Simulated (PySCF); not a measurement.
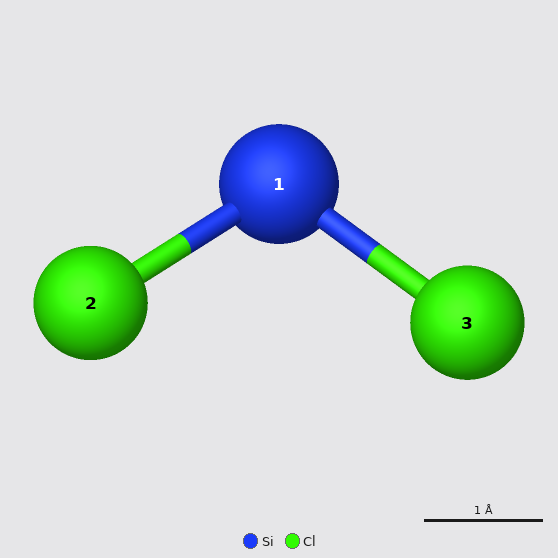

Computed geometry: PBE0-D4/def2-TZVP optimisation. No frequency run is at hand to confirm it as a minimum.

What are the angles Cl2–Si1–Cl3?

| angle | degrees |
| --- | --- |
| Cl2–Si1–Cl3 | 101.3 |

The PBE0-D4/def2-TZVP relaxation behind this (3 atoms in its input) took 17 s of wall time on 4 threads of Arm Neoverse V1. The host was shared with other jobs.
